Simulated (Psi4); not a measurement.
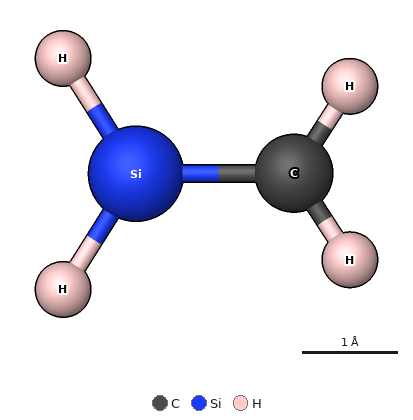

*The structure as given in the input (ball-and-stick view, seen on its broad side).*

Bond lengths as drawn: C–H 1.09 Å, C–Si 1.67 Å and H–Si 1.44 Å.

# Run report: CH4Si, single-point calculation

The run: single-point calculation of CH4Si. Method and program: CCSD(T)/cc-pVDZ, RHF (Psi4 1.11).

The geometry was optimised with PBE0/STO-3G.

**The input (calc.in)**
```
memory 1600 mb

molecule mol {
  0 1
  C     -0.694613    -0.514631    -0.249317
  Si     0.594232     0.439327     0.212276
  H     -1.375925    -0.973215     0.464554
  H     -0.926192    -0.732133    -1.290063
  H      0.889272     0.718661     1.593313
  H      1.488411     1.039889    -0.742771
}

set {
  scf_type    pk
  freeze_core true
}

result = energy("ccsd(t)/cc-pVDZ")
print_variables()
```

Hardware: 1 thread of Intel Xeon @ 2.50GHz (Skylake/Cascade Lake), 189 GiB of memory available, shared host.

Launch command:
```bash
psi4 calc.in calc.out -n 1
```

**The program's output**
```
Psi4 1.11 release

   => Loading Basis Set <=

    Name: CC-PVDZ
    Role: ORBITAL
    Keyword: BASIS

         ---------------------------------------------------------
                                   SCF
                              RHF Reference
                        1 Threads,   1525 MiB Core
         ---------------------------------------------------------

  ==> Geometry <==

    Molecular point group: c1
    Full point group: C1

    Geometry (in Angstrom), charge = 0, multiplicity = 1:

       Center              X                  Y                   Z               Mass
    ------------   -----------------  -----------------  -----------------  -----------------
         C           -0.884704420381    -0.654810824973    -0.316855620991    12.000000000000
         SI           0.404140579619     0.299147175027     0.144737379009    27.976926534650
         H           -1.566016420381    -1.113394824973     0.397015379009     1.007825032230
         H           -1.116283420381    -0.872312824973    -1.357601620991     1.007825032230
         H            0.699180579619     0.578481175027     1.525774379009     1.007825032230
         H            1.298319579619     0.899709175027    -0.810309620991     1.007825032230

  Running in c1 symmetry.

  Rotational constants: A =      3.61327  B =      0.51319  C =      0.44937 [cm^-1]
  Rotational constants: A = 108323.13104  B =  15385.02454  C =  13471.65859 [MHz]
  Nuclear repulsion =   52.317945524132760

  Charge       = 0
  Multiplicity = 1
  Electrons    = 24
  Nalpha       = 12
  Nbeta        = 12

  ==> Algorithm <==

  SCF Algorithm Type is PK.
  DIIS enabled.
  MOM disabled.
  Fractional occupation disabled.
  Guess Type is SAD.
  Energy threshold   = 1.00e-08
  Density threshold  = 1.00e-08
  Integral threshold = 1.00e-12

  ==> Primary Basis <==

  Basis Set: CC-PVDZ
    Blend: CC-PVDZ
    Number of shells: 26
    Number of basis functions: 52
    Number of Cartesian functions: 54
    Spherical Harmonics?: true
    Max angular momentum: 2

  ==> Integral Setup <==

  Using in-core PK algorithm.
   Calculation information:
      Number of atoms:                   6
      Number of AO shells:              26
      Number of primitives:             92
      Number of atomic orbitals:        54
      Number of basis functions:        52

      Integral cutoff                 1.00e-12
      Number of threads:                 1

  Performing in-core PK
  Using 1900262 doubles for integral storage.
  We computed 61769 shell quartets total.
  Whereas there are 61776 unique shell quartets.

  ==> DiskJK: Disk-Based J/K Matrices <==

    J tasked:                  Yes
    K tasked:                  Yes
    wK tasked:                  No
    Memory [MiB]:             1144
    Schwarz Cutoff:          1E-12

  Minimum eigenvalue in the overlap matrix is 1.2142942953E-02.
  Reciprocal condition number of the overlap matrix is 2.7316102030E-03.
    Using symmetric orthogonalization.

  ==> Pre-Iterations <==

  SCF Guess: Superposition of Atomic Densities via on-the-fly atomic UHF (no occupation information).

   -------------------------
    Irrep   Nso     Nmo
   -------------------------
     A         52      52
   -------------------------
    Total      52      52
   -------------------------

  ==> Iterations <==

                        Total Energy        Delta E     RMS |[F,P]|

   @RHF iter SAD:  -328.45378409845074   -3.28454e+02   0.00000e+00
   @RHF iter   1:  -328.95882381627894   -5.05040e-01   7.34479e-03 DIIS/ADIIS
   @RHF iter   2:  -329.02153109159553   -6.27073e-02   4.64138e-03 DIIS/ADIIS
   @RHF iter   3:  -329.05497695036109   -3.34459e-02   5.65430e-04 DIIS/ADIIS
   @RHF iter   4:  -329.05630182333834   -1.32487e-03   1.71632e-04 DIIS/ADIIS
   @RHF iter   5:  -329.05640650734165   -1.04684e-04   6.79992e-05 DIIS
   @RHF iter   6:  -329.05643382681103   -2.73195e-05   1.95576e-05 DIIS
   @RHF iter   7:  -329.05643638825023   -2.56144e-06   1.74761e-06 DIIS
   @RHF iter   8:  -329.05643640315873   -1.49085e-08   3.11890e-07 DIIS
   @RHF iter   9:  -329.05643640358807   -4.29338e-10   3.99467e-08 DIIS
   @RHF iter  10:  -329.05643640359489   -6.82121e-12   4.89932e-09 DIIS
  Energy and wave function converged.

  ==> Post-Iterations <==

    Orbital Energies [Eh]
    ---------------------

    Doubly Occupied:

       1A    -68.771232     2A    -11.215896     3A     -6.127709
       4A     -4.233199     5A     -4.232920     6A     -4.232493
       7A     -0.912702     8A     -0.686786     9A     -0.572471
      10A     -0.502741    11A     -0.494089    12A     -0.315755

    Virtual:

      13A      0.091973    14A      0.179279    15A      0.189653
      16A      0.227598    17A      0.259775    18A      0.262086
      19A      0.368723    20A      0.412561    21A      0.476887
      22A      0.519282    23A      0.550764    24A      0.603129
      25A      0.629700    26A      0.629801    27A      0.650474
      28A      0.793423    29A      0.857904    30A      0.892967
      31A      0.907991    32A      0.957582    33A      1.093600
      34A      1.208494    35A      1.221053    36A      1.235727
      37A      1.566385    38A      1.680666    39A      1.688946
      40A      1.710053    41A      1.733193    42A      1.799910
      43A      1.926996    44A      1.989010    45A      2.033144
      46A      2.143696    47A      2.156478    48A      2.194173
      49A      2.391033    50A      2.444131    51A      2.790855
      52A      2.875466

    Final Occupation by Irrep:
              A
    DOCC [    12 ]
    NA   [    12 ]
    NB   [    12 ]

  @RHF Final Energy:  -329.05643640359489

   => Energetics <=

    Nuclear Repulsion Energy =             52.3179455241327602
    One-Electron Energy =                -558.1527815468305107
    Two-Electron Energy =                 176.7783996191028280
    Total Energy =                       -329.0564364035949438

Computation Completed

Properties will be evaluated at   0.000000,   0.000000,   0.000000 [a0]

Properties computed using the SCF density matrix

 Multipole Moments:

 ------------------------------------------------------------------------------------
     Multipole            Electronic (a.u.)      Nuclear  (a.u.)        Total (a.u.)
 ------------------------------------------------------------------------------------

 L = 1.  Multiply by 2.5417464519 to convert [e a0] to [Debye]
 Dipole X            :          0.9042050           -0.6331680            0.2710370
 Dipole Y            :          0.6698013           -0.4692602            0.2005411
 Dipole Z            :          0.3236647           -0.2266385            0.0970263
 Magnitude           :                                                    0.3508445

 ------------------------------------------------------------------------------------

	total time  =          5 seconds =       0.08 minutes
 MINTS: Wrapper to libmints.

   Calculation information:
      Number of threads:                 1
      Number of atoms:                   6
      Number of AO shells:              26
      Number of SO shells:              26
      Number of primitives:             92
      Number of atomic orbitals:        54
      Number of basis functions:        52

      Number of irreps:                  1
      Integral cutoff                 1.00e-12
      Number of functions per irrep: [  52 ]

 OEINTS: Overlap, kinetic, potential, dipole, and quadrupole integrals
         stored in file 35.

      Computing two-electron integrals...done
      Computed 931755 non-zero two-electron integrals.
        Stored in file 33.

	Wfn Parameters:
	--------------------
	Wavefunction         = CCSD_T
	Number of irreps     = 1
	Number of MOs        = 52
	Number of active MOs = 46
	AO-Basis             = NONE
	Semicanonical        = false
	Reference            = RHF
	Print Level          = 1

	IRREP	# MOs	# FZDC	# DOCC	# SOCC	# VIRT	# FZVR
	-----	-----	------	------	------	------	------
	 A	   52	    6	    6	    0	    40	    0
	Transforming integrals...
	IWL integrals will be deleted.
	(OO|OO)...
	Presorting SO-basis two-electron integrals.
	Sorting File: SO Ints (nn|nn) nbuckets = 1
	Constructing frozen core operators
	Starting first half-transformation.
	Sorting half-transformed integrals.
	First half integral transformation complete.
	Starting second half-transformation.
	Two-electron integral transformation complete.
	(OO|OV)...
	Starting second half-transformation.
	Two-electron integral transformation complete.
	(OO|VV)...
	Starting second half-transformation.
	Two-electron integral transformation complete.
	(OV|OO)...
	Starting first half-transformation.
	Sorting half-transformed integrals.
	First half integral transformation complete.
	Starting second half-transformation.
	Two-electron integral transformation complete.
	(OV|OV)...
	Starting second half-transformation.
	Two-electron integral transformation complete.
	(OV|VV)...
	Starting second half-transformation.
	Two-electron integral transformation complete.
	(VV|OO)...
	Starting first half-transformation.
	Sorting half-transformed integrals.
	First half integral transformation complete.
	Starting second half-transformation.
	Two-electron integral transformation complete.
	(VV|OV)...
	Starting second half-transformation.
	Two-electron integral transformation complete.
	(VV|VV)...
	Starting second half-transformation.
	Two-electron integral transformation complete.
	Frozen core energy     =   -353.51049676974031

	Size of irrep 0 of <ab|cd> integrals:      2.560 (MW) /     20.480 (MB)
	Total:                                     2.560 (MW) /     20.480 (MB)

	Size of irrep 0 of <ia|bc> integrals:      0.384 (MW) /      3.072 (MB)
	Total:                                     0.384 (MW) /      3.072 (MB)

	Size of irrep 0 of tijab amplitudes:       0.058 (MW) /      0.461 (MB)
	Total:                                     0.058 (MW) /      0.461 (MB)

	Nuclear Rep. energy          =     52.31794552413276
	SCF energy                   =   -329.05643640359489
	One-electron energy          =    -48.75868487814129
	Two-electron energy          =     20.89479972015386
	Reference energy             =   -329.05643640359500

	total time  =          1 seconds =       0.02 minutes
            **************************
            *                        *
            *        CCENERGY        *
            *                        *
            **************************

    Nuclear Rep. energy (wfn)     =   52.317945524132760
    SCF energy          (wfn)     = -329.056436403594887
    Reference energy    (file100) = -329.056436403595001

    Input parameters:
    -----------------
    Wave function   =     CCSD_T
    Reference wfn   =     RHF
    Brueckner       =     No
    Memory (Mbytes) =     1600.0
    Maxiter         =     50
    R_Convergence   =     1.0e-07
    E_Convergence   =     1.0e-06
    Restart         =     Yes
    DIIS            =     Yes
    AO Basis        =     NONE
    ABCD            =     NEW
    Cache Level     =     2
    Cache Type      =     LOW
    Print Level     =     1
    Num. of threads =     1
    # Amps to Print =     10
    Print MP2 Amps? =     No
    Analyze T2 Amps =     No
    Print Pair Ener =     No
    Local CC        =     No
    SCS-MP2         =     False
    SCSN-MP2        =     False
    SCS-CCSD        =     False

MP2 correlation energy -0.2423958763163938
                Solving CC Amplitude Equations
                ------------------------------
  Iter             Energy              RMS        T1Diag      D1Diag    New D1Diag    D2Diag
  ----     ---------------------    ---------   ----------  ----------  ----------   --------
     0        -0.242395876316394    0.000e+00    0.000000    0.000000    0.000000    0.162024
     1        -0.264289136832059    6.143e-02    0.009212    0.025473    0.025473    0.178034
     2        -0.274863229372700    2.456e-02    0.011780    0.033074    0.033074    0.196342
     3        -0.276204180917845    8.424e-03    0.013452    0.038270    0.038270    0.203190
     4        -0.276290337096973    3.153e-03    0.013832    0.039781    0.039781    0.206692
     5        -0.276310681360481    8.360e-04    0.013922    0.040215    0.040215    0.207382
     6        -0.276300283385287    2.643e-04    0.013924    0.040299    0.040299    0.207453
     7        -0.276302927313042    8.834e-05    0.013932    0.040352    0.040352    0.207476
     8        -0.276302375711674    2.689e-05    0.013935    0.040369    0.040369    0.207474
     9        -0.276301828284503    8.116e-06    0.013936    0.040373    0.040373    0.207471
    10        -0.276301924405511    2.493e-06    0.013936    0.040375    0.040375    0.207471
    11        -0.276301945500035    6.091e-07    0.013936    0.040375    0.040375    0.207471
    12        -0.276301971425504    1.840e-07    0.013936    0.040375    0.040375    0.207471
    13        -0.276301972092079    4.361e-08    0.013936    0.040375    0.040375    0.207471

    Iterations converged.

    Largest TIA Amplitudes:
              5  15         0.0256604481
              5   0        -0.0222135260
              5  13         0.0168343118
              5   8         0.0126063005
              2   3         0.0107724442
              1   2         0.0102730526
              3  22        -0.0078483059
              3   1        -0.0066716424
              3   4         0.0062909584
              4   3        -0.0060511321

    Largest TIjAb Amplitudes:
      5   5   0   0        -0.1400956543
      5   5   0  15        -0.0381158039
      5   5  15   0        -0.0381158039
      4   4   2   2        -0.0328746862
      5   5  15  15        -0.0280195854
      5   5   0   8         0.0259684388
      5   5   8   0         0.0259684388
      4   4   7   7        -0.0241996893
      2   2  17  17        -0.0241640827
      4   4   3   3        -0.0232462706

    SCF energy       (wfn)                    = -329.056436403594887
    Reference energy (file100)                = -329.056436403595001

    Opposite-spin MP2 correlation energy      =   -0.193620871227167
    Same-spin MP2 correlation energy          =   -0.048775005089227
    Singles MP2 correlation energy            =   -0.000000000000000
    MP2 correlation energy                    =   -0.242395876316394
      * MP2 total energy                      = -329.298832279911380

    Opposite-spin CCSD correlation energy     =   -0.230638526797555
    Same-spin CCSD correlation energy         =   -0.045663445294524
    Singles CCSD correlation energy           =    0.000000000000000
    CCSD correlation energy                   =   -0.276301972092079
      * CCSD total energy                     = -329.332738375687086

            **************************
            *                        *
            *        CCTRIPLES       *
            *                        *
            **************************

    Wave function   =    CCSD_T
    Reference wfn   =      RHF

    Nuclear Rep. energy (wfn)                =   52.317945524132760
    SCF energy          (wfn)                = -329.056436403594887
    Reference energy    (file100)            = -329.056436403595001
    CCSD energy         (file100)            =   -0.276301972092079
    Total CCSD energy   (file100)            = -329.332738375687086

    Number of ijk index combinations:               56
    Approx. words needed per explicit thread:          256000
    Number of threads for explicit ijk threading:    1

    MKL num_threads set to 1 for explicit threading.

    (T) energy                                =   -0.009478568681148
      * CCSD(T) total energy                  = -329.342216944368204

  Variable Map:
  ----------------------------------------------------------------------------
  "(T) CORRECTION ENERGY"                 =>      -0.009478568681
  "CC D1 DIAGNOSTIC"                      =>       0.040375058338
  "CC D2 DIAGNOSTIC"                      =>       0.207470965012
  "CC NEW D1 DIAGNOSTIC"                  =>       0.040375058338
  "CC T1 DIAGNOSTIC"                      =>       0.013936367475
  "CCSD CORRELATION ENERGY"               =>      -0.276301972092
  "CCSD DOUBLES ENERGY"                   =>      -0.276301972092
  "CCSD ITERATIONS"                       =>      13.000000000000
  "CCSD OPPOSITE-SPIN CORRELATION ENERGY" =>      -0.230638526798
  "CCSD SAME-SPIN CORRELATION ENERGY"     =>      -0.045663445295
  "CCSD SINGLES ENERGY"                   =>       0.000000000000
  "CCSD TOTAL ENERGY"                     =>    -329.332738375687
  "CCSD(T) CORRELATION ENERGY"            =>      -0.285780540773
  "CCSD(T) TOTAL ENERGY"                  =>    -329.342216944368
  "CURRENT CORRELATION ENERGY"            =>      -0.285780540773
  "CURRENT ENERGY"                        =>    -329.342216944368
  "CURRENT REFERENCE ENERGY"              =>    -329.056436403595
  "DD SOLVATION ENERGY"                   =>       0.000000000000
  "HF KINETIC ENERGY"                     =>     329.171988924355
  "HF POTENTIAL ENERGY"                   =>    -658.228425327950
  "HF TOTAL ENERGY"                       =>    -329.056436403595
  "HF VIRIAL RATIO"                       =>       1.999648960043
  "MP2 CORRELATION ENERGY"                =>      -0.242395876316
  "MP2 DOUBLES ENERGY"                    =>      -0.242395876316
  "MP2 OPPOSITE-SPIN CORRELATION ENERGY"  =>      -0.193620871227
  "MP2 SAME-SPIN CORRELATION ENERGY"      =>      -0.048775005089
  "MP2 SINGLES ENERGY"                    =>      -0.000000000000
  "MP2 TOTAL ENERGY"                      =>    -329.298832279911
  "NUCLEAR REPULSION ENERGY"              =>      52.317945524133
  "ONE-ELECTRON ENERGY"                   =>    -558.152781546831
  "PCM POLARIZATION ENERGY"               =>       0.000000000000
  "PE ENERGY"                             =>       0.000000000000
  "SCF ITERATION ENERGY"                  =>    -329.056436403595
  "SCF ITERATIONS"                        =>      10.000000000000
  "SCF TOTAL ENERGY"                      =>    -329.056436403595
  "TWO-ELECTRON ENERGY"                   =>     176.778399619103

  Array Variable Map:
  ----------------------------------------------------------------------------
  "CURRENT DIPOLE"                        =>       0.271037006284 ... 0.097026274403 1 by 3
  "SCF DIPOLE"                            =>       0.271037006284 ... 0.097026274403 1 by 3
  "SCF TOTAL ENERGIES"                    =>    -328.453784098451 ... -329.056436403595 1 by 11

    Psi4 run time: 0:00:18.09
```

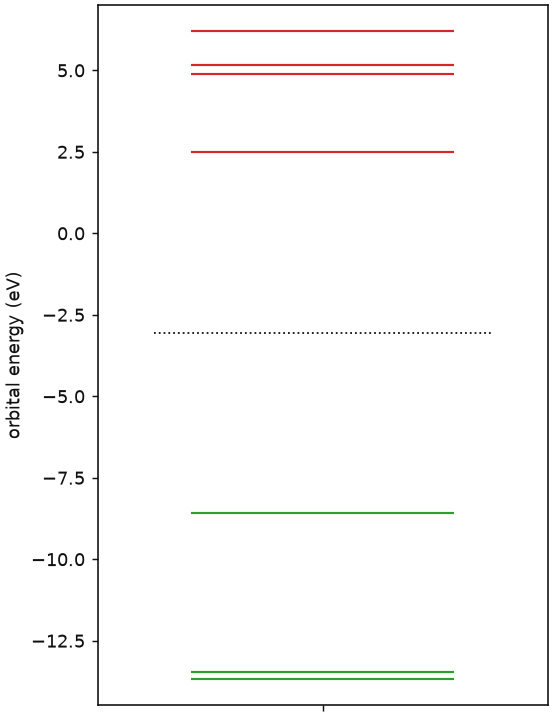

*Orbital energies near the frontier (SCF reference); the dotted line parts filled from empty levels, and levels within 0.02 eV of each other stand side by side.*

Highest filled −8.59 eV, lowest empty 2.50 eV, 11.09 eV apart.

**Summary**

```csv
quantity,value
outcome,converged
total energy,−329.342217 hartree
SCF energy,−329.056436 hartree
MP2 energy,−329.298832 hartree
CCSD energy,−329.332738 hartree
correlation energy,−0.285781 hartree
(T) correction,−0.009479 hartree
basis functions,52
T1 diagnostic,0.014
HOMO of the SCF reference,−8.59 eV
LUMO of the SCF reference,2.50 eV
wall time,21 s
peak memory,0.29 GiB
```
